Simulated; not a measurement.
# Band structure of SnSeS

A single layer of SnSeS with a hexagonal cell, 3.1 Å from its lowest to its highest nuclei, a = 3.748 Å in the plane. These bands were calculated with the PBE functional (a plane-wave cutoff of 420 eV and 6 × 6 × 1 k-points). Dots are the computed points. Zero is the top of the valence band.

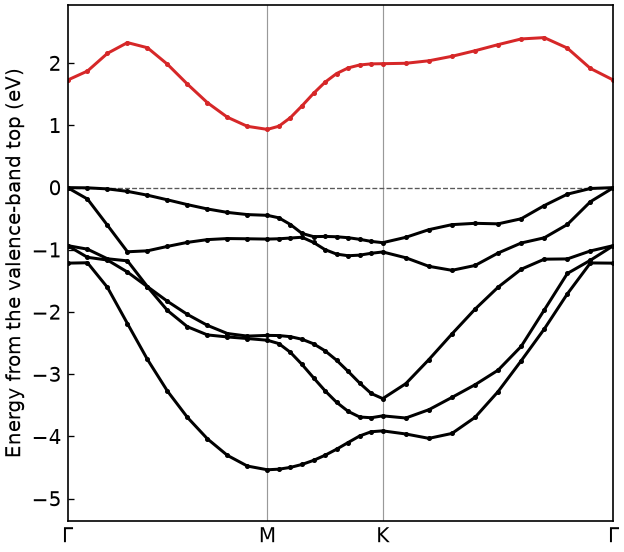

## Exercises

1. Where on the path does the valence band peak?
2. Where is the bottom of the conduction band?
3. Is the gap on this path direct, and how large is it?

## Answers

1. At Γ.
2. At M.
3. Indirect, 0.94 eV; the smallest vertical gap is 1.38 eV.

PBE as a rule gives too small a gap, so the measured one is probably larger. Spin–orbit coupling is left out.

Measured cost: 8.4 s on 4 threads of Arm Neoverse N1, shared host (SCF and bands, PBE, SnSeS, 3 atoms, k-mesh 6×6×1, cutoff 420 eV).
